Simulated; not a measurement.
**Effective band structure of Ba8PbSi7 (Si on 88 % of the Pb sites, one arrangement)**

Wanted: the spectral function A(k,E) of Ba8PbSi7 (Si on 88 % of the Pb sites, one arrangement) along the parent's path. Spin–orbit coupling is left out of the bands unless a step names it.

Main program and level: unnamed code; DFT, PBE, plane-wave PAW, default files, scalar-relativistic.

The structure was built from a prototype and need not be the compound's stable phase.

## Step 1: Set-up

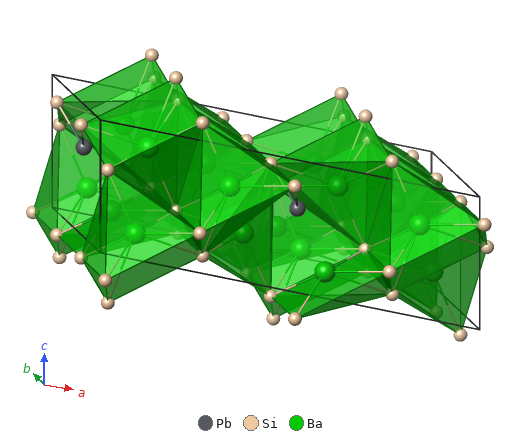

The cell as given, slightly off an axis (lead dark grey, silicon light orange, barium green). This picture shows the conventional cell, with its axes. Some periodic images of atoms are drawn too.

## Step 2: Relaxation

Atoms near a foreign or missing neighbour move off the ideal sites, so they are relaxed first.

Input file input.yaml:

```yaml
crystal:
  lattice:
    - [2.5364979494, 6.0182011256, 0.0]
    - [0.0, 0.0, 8.45292073]
    - [7.6094938482, -6.0182011256, 4.226460365]
  atoms:
    - { symbol: Pb, position: [0.36554389, 0.269257315, 0.21148537] }
    - { symbol: Si, position: [0.36554389, 0.769257315, 0.21148537] }
    - { symbol: Si, position: [0.86554389, 0.519257315, 0.71148537] }
    - { symbol: Si, position: [0.86554389, 0.019257315, 0.71148537] }
    - { symbol: Si, position: [0.13445611, 0.980742685, 0.28851463] }
    - { symbol: Si, position: [0.13445611, 0.480742685, 0.28851463] }
    - { symbol: Si, position: [0.63445611, 0.230742685, 0.78851463] }
    - { symbol: Si, position: [0.63445611, 0.730742685, 0.78851463] }
    - { symbol: Ba, position: [0.80045908, 0.34174318, 0.06651364] }
    - { symbol: Ba, position: [0.80045908, 0.84174318, 0.06651364] }
    - { symbol: Ba, position: [0.30045908, 0.59174318, 0.56651364] }
    - { symbol: Ba, position: [0.30045908, 0.09174318, 0.56651364] }
    - { symbol: Ba, position: [0.69954092, 0.90825682, 0.43348636] }
    - { symbol: Ba, position: [0.69954092, 0.40825682, 0.43348636] }
    - { symbol: Ba, position: [0.19954092, 0.15825682, 0.93348636] }
    - { symbol: Ba, position: [0.19954092, 0.65825682, 0.93348636] }
kpoints:
  mp_grid: { grid: [6, 4, 4] }
scf:
  occupations: { method: fermi_dirac, width: 0.05 }
  n_extra_bands: 18
hamiltonian:
  xc: pbe
  pseudopotentials: { kind: paw }
output:
  forces: true
relax:
  f_tol: 0.04
  max_steps: 40
```

Command:

```
> dft run input.yaml --threads 4 --pin off --max-ram 12288MiB --backend cpu --events-out ev --progress --plain --runs-dir out
```

Numbers of over 12 decimals in the logs are rounded to 6 here.

The program printed:

```text
scf.n_extra_bands = 18 over 61 filled bands (N_el = 122.0): the run solves 79 bands
Engine: dft, aarch64-unknown-linux-gnu
Pseudopotentials: kind: paw
Pseudopotential: Pb, paw, valence charge 14, recommended cutoff 420 eV (normal), Pb.paw
Pseudopotential: Si, paw, valence charge 4, recommended cutoff 420 eV (normal), Si.paw
Pseudopotential: Ba, paw, valence charge 10, recommended cutoff 420 eV (normal), Ba.paw
Functional definition: PBE
  parameter kappa = 0.804
  parameter beta = 0.066725
  exchange = pbe_x(kappa = kappa, mu = beta*pi^2/3)
  correlation = pbe_c(beta = beta)
Crystal: 16 atoms, lattice volume = 516.141 Å³
Basis set: ecut = 420 eV, 10081 PW (Γ), exchange–correlation on 90×120×144 points (8 copies of the dense FFT grid, shifted against one another)
Bands: 79, of which v1, the nominal top of the filled ones, is band 61 counted from 1 (60 counted from 0)
Symmetry: 2 space group operations
Space group: Cm (ITA 8), of the structure as read, at distance tolerance 8.0e-5 Å
k-points: 34 of 96 (time reversal used)
Non-local potential: Pb, projectors of the file, l = 0: 2, l = 1: 2, l = 2: 2, l = 3: 2
Non-local potential: Si, projectors of the file, l = 0: 2, l = 1: 2, l = 2: 2
Non-local potential: Ba, projectors of the file, l = 0: 3, l = 1: 2, l = 2: 2, l = 3: 2
PAW form: soft (Blöchl's): semilocal exchange-correlation on the pseudo side does not see the compensation charge
PAW one-centre angular grid: Pb, 590 points (default); XC on 64 Gauss nodes
PAW one-centre angular grid: Si, 110 points (default); XC on 64 Gauss nodes
PAW one-centre angular grid: Ba, 194 points (default); XC on 64 Gauss nodes
Initial density: superposition of atomic densities (neutral atoms: chi_scale 0, normalization atom), corrected by the library's trained network
Initial wavefunctions: pseudopotential atomic-orbital guess
Functional: x = pbe(κ = 0.804, μ = 0.219515), c = pbe(β = 0.066725)
SCF iter   1: F=—  HF=-63958.864610 eV  |F-HF|=—  |Δ(HF+E_count)|=         —  Δρ=1.70e-3  dr2=2.46e-2  ethr=1.77e-3  ⟨swp⟩=13.3  Hψ=16896  notcnv=0  defer=34
preconditioner: auto → Kerker (q_TF=auto, 2.145 Å⁻¹)  [metal: Δε(μ)=0.046 eV  Ē_g=10.611 eV  σ=0.050 eV  W_gap=0.22  n_scr=90 (ndim 8)  ℏωp=16.8 eV  f_vac=0.000  D(μ)=4.08/eV (n_scr^D=10)]
SCF iter   2: F=—  HF=-63958.862624 eV  |F-HF|=—  |Δ(HF+E_count)|=   1.99e-3  Δρ=1.09e-3  dr2=1.24e-2  ethr=2.01e-5  ⟨swp⟩=2.1  Hψ=4255  notcnv=0  defer=80
SCF iter   3: F=—  HF=-63958.861900 eV  |F-HF|=—  |Δ(HF+E_count)|=   7.23e-4  Δρ=2.81e-4  dr2=9.74e-4  ethr=1.01e-5  ⟨swp⟩=3.0  Hψ=5448  notcnv=0  defer=80
SCF iter   4: F=—  HF=-63958.861799 eV  |F-HF|=—  |Δ(HF+E_count)|=   1.01e-4  Δρ=1.14e-4  dr2=2.94e-4  ethr=7.98e-7  ⟨swp⟩=2.0  Hψ=3786  notcnv=0  defer=80
SCF iter   5: F=—  HF=-63958.861801 eV  |F-HF|=—  |Δ(HF+E_count)|=   1.38e-6  Δρ=6.05e-5  dr2=9.04e-5  ethr=2.41e-7  ⟨swp⟩=1.5  Hψ=2562  notcnv=0  defer=80
SCF iter   6: F=-63958.861794 eV  HF=-63958.861800 eV  |F-HF|=5.65e-6  |Δ(HF+E_count)|=   9.02e-7  Δρ=2.48e-5  dr2=1.05e-5  ethr=3.28e-8  ⟨swp⟩=4.6  Hψ=8895  notcnv=0
SCF 1 converged in 6 iterations: F = -63958.861794 eV  dr2 = 1.05e-5
  greatest PAW one-centre occupation: 0.975 electrons in one spin orbital (limit 2), on the Pb atom at site 0 (counted from 0), in its partial waves of l = 2
relax step   1: F+E_penalty+E_count = -63958.86179411 eV  Δ(F+E_penalty+E_count) = +0.000e0 eV  max|allowed force component| = 1.701e0 eV/Å  Δτ_max = 0.0000 Å  (6 SCF iters, dr2 threshold 4.00e-5 eV, accepted)
Initial density: handed on by an earlier stage of this run
Initial wavefunctions: those handed on with the density
iter 1 solved again at ethr=4.65e-4 eV; its pass at ethr=3.10e-3 eV (dr2=5.67e-1 eV) is discarded
SCF iter   1: F=—  HF=-63960.452943 eV  |F-HF|=—  |Δ(HF+E_count)|=         —  Δρ=5.46e-3  dr2=5.77e-1  ethr=4.65e-4  ⟨swp⟩=1.3  Hψ=12076  notcnv=0  defer=133
preconditioner: auto → Kerker (q_TF=auto, 2.145 Å⁻¹)  [metal: Δε(μ)=0.066 eV  Ē_g=10.690 eV  σ=0.050 eV  W_gap=0.29  n_scr=90 (ndim 8)  ℏωp=16.8 eV  f_vac=0.000  D(μ)=4.93/eV (n_scr^D=18)]
SCF iter   2: F=—  HF=-63960.386782 eV  |F-HF|=—  |Δ(HF+E_count)|=   6.62e-2  Δρ=3.29e-3  dr2=2.45e-1  ethr=4.65e-4  ⟨swp⟩=1.0  Hψ=2548  notcnv=0  defer=133
SCF iter   3: F=—  HF=-63960.348213 eV  |F-HF|=—  |Δ(HF+E_count)|=   3.86e-2  Δρ=6.01e-4  dr2=5.80e-3  ethr=2.01e-4  ⟨swp⟩=3.1  Hψ=4121  notcnv=0  defer=135
SCF iter   4: F=—  HF=-63960.348631 eV  |F-HF|=—  |Δ(HF+E_count)|=   4.18e-4  Δρ=1.73e-4  dr2=9.33e-4  ethr=4.75e-6  ⟨swp⟩=2.0  Hψ=4540  notcnv=0  defer=138
SCF iter   5: F=—  HF=-63960.348526 eV  |F-HF|=—  |Δ(HF+E_count)|=   1.05e-4  Δρ=5.91e-5  dr2=7.05e-5  ethr=7.65e-7  ⟨swp⟩=2.0  Hψ=2904  notcnv=0  defer=138
SCF iter   6: F=-63960.348520 eV  HF=-63960.348523 eV  |F-HF|=2.60e-6  |Δ(HF+E_count)|=   3.15e-6  Δρ=2.14e-5  dr2=7.69e-6  ethr=5.78e-8  ⟨swp⟩=4.0  Hψ=7609  notcnv=0
SCF 2 converged in 6 iterations: F = -63960.348520 eV  dr2 = 7.69e-6
relax step   2: F+E_penalty+E_count = -63960.34852045 eV  Δ(F+E_penalty+E_count) = -1.487e0 eV  max|allowed force component| = 6.240e-1 eV/Å  Δτ_max = 0.1949 Å  (6 SCF iters, dr2 threshold 1.00e-4 eV, accepted)
SCF iter   1: F=—  HF=-63960.467546 eV  |F-HF|=—  |Δ(HF+E_count)|=         —  Δρ=2.02e-3  dr2=3.83e-2  ethr=7.09e-4  ⟨swp⟩=5.4  Hψ=6918  notcnv=0  defer=130
preconditioner: auto → Kerker (q_TF=auto, 2.145 Å⁻¹)  [metal: Δε(μ)=0.007 eV  Ē_g=10.733 eV  σ=0.050 eV  W_gap=0.04  n_scr=90 (ndim 8)  ℏωp=16.8 eV  f_vac=0.000  D(μ)=5.29/eV (n_scr^D=26)]
SCF iter   2: F=—  HF=-63960.463451 eV  |F-HF|=—  |Δ(HF+E_count)|=   4.10e-3  Δρ=1.25e-3  dr2=1.61e-2  ethr=3.14e-5  ⟨swp⟩=1.7  Hψ=3165  notcnv=0  defer=138
SCF iter   3: F=—  HF=-63960.460387 eV  |F-HF|=—  |Δ(HF+E_count)|=   3.06e-3  Δρ=2.01e-4  dr2=5.66e-4  ethr=1.32e-5  ⟨swp⟩=2.0  Hψ=3369  notcnv=0  defer=138
SCF iter   4: F=—  HF=-63960.460394 eV  |F-HF|=—  |Δ(HF+E_count)|=   6.63e-6  Δρ=7.38e-5  dr2=8.38e-5  ethr=4.64e-7  ⟨swp⟩=2.1  Hψ=4360  notcnv=0  defer=138
SCF iter   5: F=-63960.460389 eV  HF=-63960.460391 eV  |F-HF|=1.87e-6  |Δ(HF+E_count)|=   2.55e-6  Δρ=2.25e-5  dr2=8.16e-6  ethr=1.99e-8  ⟨swp⟩=4.4  Hψ=9106  notcnv=0
SCF 3 converged in 5 iterations: F = -63960.460389 eV  dr2 = 8.16e-6
relax step   3: F+E_penalty+E_count = -63960.46038947 eV  Δ(F+E_penalty+E_count) = -1.119e-1 eV  max|allowed force component| = 1.578e-1 eV/Å  Δτ_max = 0.0864 Å  (5 SCF iters, dr2 threshold 2.43e-5 eV, accepted)
SCF iter   1: F=—  HF=-63960.470584 eV  |F-HF|=—  |Δ(HF+E_count)|=         —  Δρ=6.97e-4  dr2=8.60e-3  ethr=1.84e-5  ⟨swp⟩=4.2  Hψ=6700  notcnv=0  defer=143
preconditioner: auto → Kerker (q_TF=auto, 2.145 Å⁻¹)  [metal: Δε(μ)=0.023 eV  Ē_g=10.725 eV  σ=0.050 eV  W_gap=0.11  n_scr=90 (ndim 8)  ℏωp=16.8 eV  f_vac=0.000  D(μ)=5.02/eV (n_scr^D=18)]
SCF iter   2: F=—  HF=-63960.469361 eV  |F-HF|=—  |Δ(HF+E_count)|=   1.22e-3  Δρ=3.98e-4  dr2=3.46e-3  ethr=7.05e-6  ⟨swp⟩=2.1  Hψ=3294  notcnv=0  defer=142
SCF iter   3: F=—  HF=-63960.468679 eV  |F-HF|=—  |Δ(HF+E_count)|=   6.82e-4  Δρ=7.46e-5  dr2=1.37e-4  ethr=2.83e-6  ⟨swp⟩=2.1  Hψ=4355  notcnv=0  defer=142
SCF iter   4: F=—  HF=-63960.468663 eV  |F-HF|=—  |Δ(HF+E_count)|=   1.60e-5  Δρ=2.26e-5  dr2=1.69e-5  ethr=1.12e-7  ⟨swp⟩=2.0  Hψ=4352  notcnv=0  defer=142
SCF iter   5: F=—  HF=-63960.468795 eV  |F-HF|=—  |Δ(HF+E_count)|=   1.32e-4  Δρ=8.06e-6  dr2=1.26e-6  ethr=1.39e-8  ⟨swp⟩=2.1  Hψ=3098  notcnv=0  defer=142
SCF iter   6: F=-63960.468795 eV  HF=-63960.468795 eV  |F-HF|=1.13e-8  |Δ(HF+E_count)|=   2.37e-8  Δρ=2.59e-6  dr2=8.24e-8  ethr=8.20e-11  ⟨swp⟩=4.0  Hψ=11584  notcnv=0
SCF 4 converged in 6 iterations: F = -63960.468795 eV  dr2 = 8.24e-8
relax step   4: F+E_penalty+E_count = -63960.46879514 eV  Δ(F+E_penalty+E_count) = -8.406e-3 eV  max|allowed force component| = 1.684e-2 eV/Å  Δτ_max = 0.0196 Å  (6 SCF iters, accepted)
SCF converged after 6 iterations
Free energy (F): -63960.468795 eV
Harris-Foulkes:  -63960.468795 eV  (|F-HF|=1.13e-8)
Internal energy: -63960.427051 eV  (E = F + TS)
E sigma→0 (E₀):  -63960.447923 eV
Entropy (-TS):   -0.041744 eV (-2.609 meV/atom)
Fermi energy:    8.485400 eV
--- Per-component energies (eV) ---
  E_band       = -387.054247
  E_kinetic    = 1921.376116
  E_local      = -3947.136298  (includes V_loc(G=0)·N_el)
  E_nonlocal   = 985.817271
  E_hartree    = 1421.703330
  E_xc         = -1952.907392
  E_vxc        = -1547.248274  (∫ρ·V_xc dr)
  E_paw        = -55803.944023  (= ΣΔE_a)
  E_vpaw       = -643.272371  (= ΣTr[D̂ρ^β])
  E_aug_tail   = 0.000081  (compensation charges beyond the density's cutoff)
  E_ewald      = -6585.336137
  E_smearing   = -0.041744  (= −TS)
  E_closure    = -0.000000  (closes the sum)
  Σ components = -63960.468795   (vs F -63960.468795, Δ=0.00e0)
--- Forces (eV/Å), atoms counted from 1 ---
  atom   1  Pb     0.00725566    -0.00391028     0.00000000
  atom   2  Si    -0.00109693     0.01391496     0.00000000
  atom   3  Si    -0.00659676     0.00561611     0.00000000
  atom   4  Si    -0.00447728     0.00877852     0.00000000
  atom   5  Si    -0.00249607    -0.00048319    -0.00506016
  atom   6  Si    -0.00249607    -0.00048319     0.00506016
  atom   7  Si     0.00187591    -0.01676982    -0.00677990
  atom   8  Si     0.00187591    -0.01676982     0.00677990
  atom   9  Ba     0.01088045    -0.00378740     0.00000000
  atom  10  Ba     0.00205010    -0.01414619     0.00000000
  atom  11  Ba     0.00144291     0.00119803     0.00000000
  atom  12  Ba    -0.00865113     0.01441069     0.00000000
  atom  13  Ba    -0.00841260     0.00752700     0.01684094
  atom  14  Ba    -0.00841260     0.00752700    -0.01684094
  atom  15  Ba     0.00861645    -0.00135224     0.01158580
  atom  16  Ba     0.00861645    -0.00135224    -0.01158580
  max |Σ_I F_I| component: 8.21e-5 eV/Å
--- Relaxed structure (4 steps of the walk, 4 accepted, 0 SCFs on fresh bases) ---
  F+E_penalty+E_count = -63960.46879514 eV   max|allowed force component| = 1.684e-2 eV/Å
  atoms:
    - { symbol: Pb, position: [0.362948, 0.267658, 0.214685] }
    - { symbol: Si, position: [0.332891, 0.764096, 0.221809] }
    - { symbol: Si, position: [0.836043, 0.513193, 0.723615] }
    - { symbol: Si, position: [0.831855, 0.015697, 0.718605] }
    - { symbol: Si, position: [0.152329, 0.966278, 0.282992] }
    - { symbol: Si, position: [0.152329, 0.500730, 0.282992] }
    - { symbol: Si, position: [0.661579, 0.234069, 0.779089] }
    - { symbol: Si, position: [0.661579, 0.736842, 0.779089] }
    - { symbol: Ba, position: [0.801259, 0.343026, 0.063949] }
    - { symbol: Ba, position: [0.783145, 0.841029, 0.067942] }
    - { symbol: Ba, position: [0.294441, 0.587622, 0.574756] }
    - { symbol: Ba, position: [0.291167, 0.089991, 0.570019] }
    - { symbol: Ba, position: [0.717238, 0.896834, 0.437763] }
    - { symbol: Ba, position: [0.717238, 0.415404, 0.437763] }
    - { symbol: Ba, position: [0.201979, 0.155535, 0.922467] }
    - { symbol: Ba, position: [0.201979, 0.671998, 0.922467] }
```

Wall time 1.9 min (4 threads of Arm Neoverse V1, shared host); peak memory 1.7 GiB.

Relaxation path:

| step | energy less that of the first step (eV) | largest force component (eV/Å) |
| --- | --- | --- |
| 1 | 0.0000 | 1.7006 |
| 2 | -1.4867 | 0.6240 |
| 3 | -1.5986 | 0.1578 |
| 4 | -1.6070 | 0.0168 |

Forces are held to the 2 operations that the run works with; a distortion that breaks them can't arise in this run.

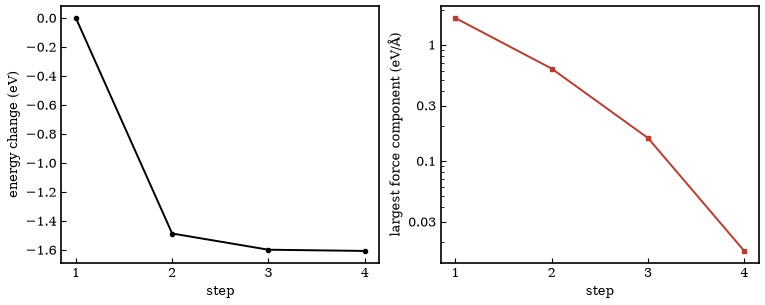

Energy and largest force along the relaxation.

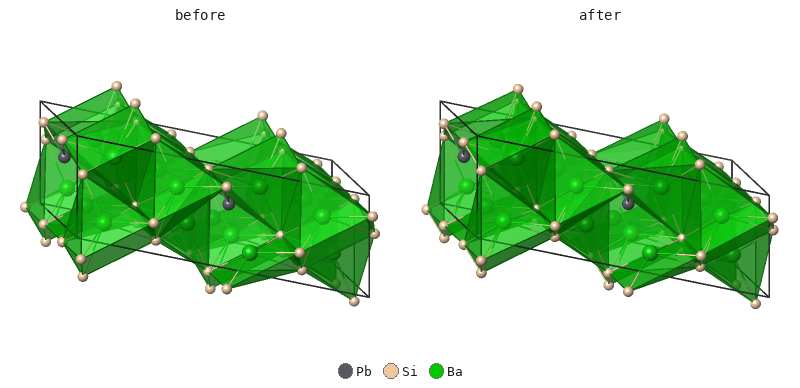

Before and after, at one scale.

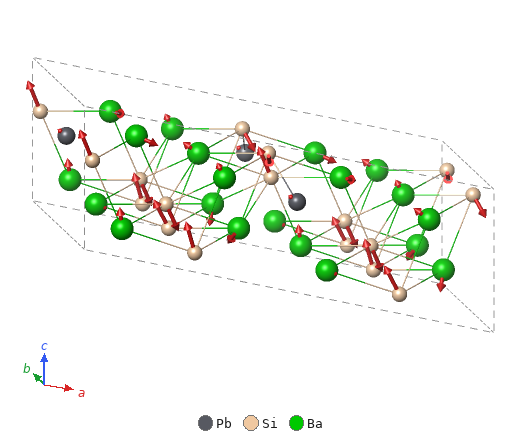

Displacements in the relaxation, exaggerated; the longest in the cell stands for 0.26 Å. Bonds to atoms that aren't drawn are left out. Some periodic images of atoms are drawn too.

The atoms that moved most (Å):

| atom | dx | dy | dz | length |
| --- | --- | --- | --- | --- |
| Si2 | -0.004 | -0.259 | 0.000 | 0.259 |
| Si3 | 0.017 | -0.251 | 0.000 | 0.251 |
| Si4 | -0.031 | -0.246 | 0.000 | 0.248 |
| Si7 | -0.003 | 0.220 | -0.012 | 0.220 |
| Si8 | -0.003 | 0.220 | 0.012 | 0.220 |
| Si6 | 0.003 | 0.141 | 0.146 | 0.203 |
| Si5 | 0.003 | 0.141 | -0.146 | 0.203 |
| Ba13 | 0.077 | 0.081 | -0.078 | 0.137 |

Numbers from this step:

- free energy: -63960.4688 eV
- energy at zero smearing: -63960.4479 eV
- smearing term TS: 0.04174 eV
- Fermi energy: 8.485 eV
- symmetry operations: 2

The relaxation ends 100 meV an atom lower, with a largest force component of 0.017 eV/Å.

(Continued in part 2 of 3.)

[Logs are printed without paths, hosts, clocks, repeated set-up lines and the standing remarks that a program may print on its own settings, such as how far it seeks lower states.]

[Hosts, paths, dates, database ids (printed as entryN), source tags and the programs' standing remarks are cut or masked in the printed files.]

[Maps of the electrostatic potential energy from the program leave out the sawtooth potential of an applied field or a dipole correction, so their vacuum need not be flat; work functions include it.]
